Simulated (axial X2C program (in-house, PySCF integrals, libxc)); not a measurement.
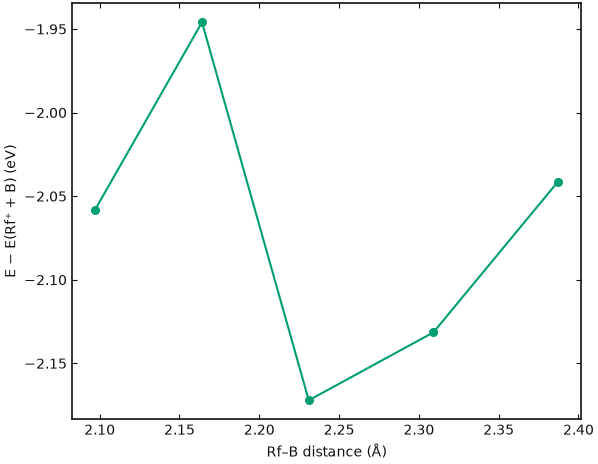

Fig. 1: Energy at 5 bond lengths, for one set of occupations held fixed; the line joins the points. The lowest point is at 2.23 Å; the points are too few or too rough near it for spectroscopic constants. The lowest point lies 2.17 eV below Rf⁺ + B.

RfB⁺: relativistic diatomic calculation

System: RfB⁺, single determinant with M_S = 1 and |Λ| = 0.
Method: PBE0, spin-free X2C-1e, Rf dyall-cv3z, B dyall-v3z (cores contracted) (axial X2C program (in-house, PySCF integrals, libxc)).

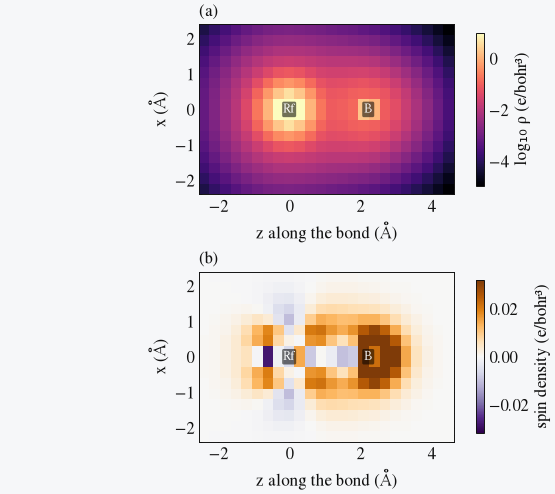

Fig. 2: (a) electron density on a logarithmic scale; (b) spin density, in a plane that holds the axis, at 2.23 Å, on points 0.3 Å apart (one half computed, the other mirrored); the structure near the nuclei is finer than these points.

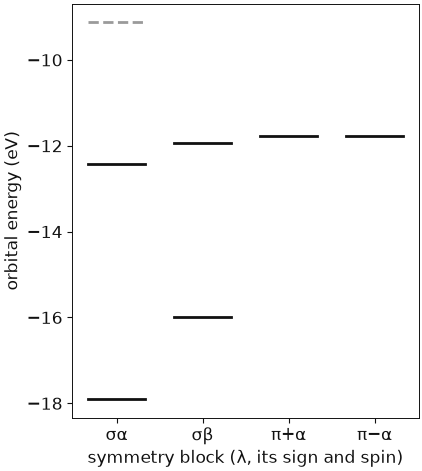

Fig. 3: Orbital energies near the frontier at 2.23 Å, filled (solid) and empty (dashed); a label such as π−α means λ = −1 and α spin. The highest filled orbital (π−α; 49 % Rf d, 43 % B p) lies at −11.78 eV, the lowest empty one (σα; 46 % Rf d, 24 % B p) at −9.13 eV.

These pictures come from the run below.

Input file:
```
{"zs": [104, 5], "q": 1, "bas": ["dyall-cv3z", "dyall-v3z"], "levels": ["PBE0", "HF", "PBEsol"], "cc": true, "r0": 2.42, "thr": -1.0, "nmax": 90, "npts": 10, "nst": 2, "ntry": 6}
```

The line is the task of a batch: nuclear charges, charge, bases, the levels to run, a first guess of the distance and further settings. This report covers PBE0 without spin-orbit coupling. The log is that of the reference distance 2.231 Å, started from orbitals converged before.

Launched within a batch (the task file carries these settings):
```bash
python <driver script> task.json out
```

Output:
```
spin-free X2C-1e  PBE0
basis functions 264  fitting functions 1228  grid points 5078
iter        total energy     max residual
   1     -38553.787825884     7.37e-05
   2     -38553.787826012     9.04e-05
   3     -38553.787826089     5.68e-05
   4     -38553.787826111     5.30e-05
   5     -38553.787826132     9.07e-06
   6     -38553.787826134     5.36e-06
converged
one-electron -52317.32100270  Coulomb 14260.50898551  exact exchange -152.21973420  xc functional -468.09634802  nuclear repulsion 123.34027328
```

The points of the curve:

| R (Å) | E (hartree) | dipole (D; origin at the first atom, positive when the second is positive) | highest filled (eV) | lowest empty (eV) |
| --- | --- | --- | --- | --- |
| 2.097 | −38553.783637 | −0.41 | −11.90 | −9.15 |
| 2.164 | −38553.779516 | −0.10 | −11.87 | −9.04 |
| 2.231 | −38553.787826 | −0.13 | −11.78 | −9.13 |
| 2.309 | −38553.786333 | 0.05 | −11.61 | −9.11 |
| 2.387 | −38553.783017 | 0.24 | −11.45 | −9.09 |

Key numbers:

- outcome: converged
- largest ⟨S²⟩ along the curve: 2.63
- hardware: 1 thread of Arm Neoverse V1, 24 GiB of memory available, shared host
- wall time: 22 s
- peak memory: 0.56 GiB

Notes:

⟨S²⟩ reaches 2.63 where a pure state of this multiplicity has 2.00, so the determinant is spin-contaminated. Limits: curve is not smooth near the minimum; 5 of the 10 points asked for were kept.
